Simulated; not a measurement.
## [AlH3]− (SMILES [AlH3-]): the energy, rung by rung

The species is [AlH3]− (4 atoms), meant as a doublet with charge -1. SMILES: `[AlH3-]`. Geometry: a GFN2-xTB relaxation, a rough one for these elements and not checked as a minimum.

```xyz
4

Al   -0.1611    0.4553   -0.3073
H     0.4719    0.7541    1.2244
H    -1.3501   -0.6839    0.0505
H     1.0393   -0.5256   -0.9677
```

Each level gives the energy change with the Al1–H2 bond stretched from 1.684 to 4.210 Å (eV). The values are calculated.

| level | kind | program | value (eV) | less FCI/3-21G | CPU time (all runs) |
| --- | --- | --- | --- | --- | --- |
| USVWN5/3-21G | LDA | unnamed code | 2.75 | +0.14 | 1.7 s |
| U-r2SCAN0/3-21G | hybrid meta-GGA | unnamed code | 2.78 | +0.17 | 11 s |
| UBHLYP/3-21G | global hybrid | unnamed code | 2.73 | +0.12 | 2.5 s |
| U-wB97X/3-21G | range-separated hybrid | unnamed code | 2.95 | +0.34 | 15 s |
| UB2PLYP/3-21G | double hybrid | unnamed code | 2.70 | +0.09 | 3.3 s |
| UCCSD(T)/3-21G | coupled cluster or CI | unnamed code | 2.62 | +0.01 | 0.44 s |
| UCCSD/3-21G | coupled cluster or CI | unnamed code | 2.61 | 0.00 | 0.42 s |
| FCI/3-21G | exact in the basis | unnamed code | 2.61 | 0.00 | 4.6 s |

FCI/3-21G is exact within its basis and frozen core, so for wave-function methods in that basis the difference is their error; functionals converge differently with the basis, so for them it is only a difference. Sets without diffuse functions describe the anion poorly. The first shape isn't each level's own minimum. The values span 2.61 to 2.95 eV. Spin contamination of the reference (⟨S²⟩ at least 0.1 too high) touches U-r2SCAN0/3-21G, UBHLYP/3-21G, UB2PLYP/3-21G, UCCSD(T)/3-21G, UCCSD/3-21G. All rows use very small basis sets, so even the best lies far from the true value. Times are those of the runs behind each value, whatever else they computed, on shared processors: orders of magnitude only.

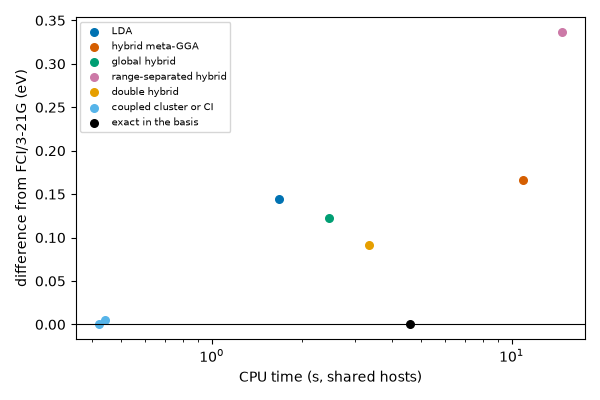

Difference from FCI/3-21G against processor time, one point a level.

Hardware used for the timed run behind this: one thread of Arm Neoverse V2. The host was shared, and the program was a development build.
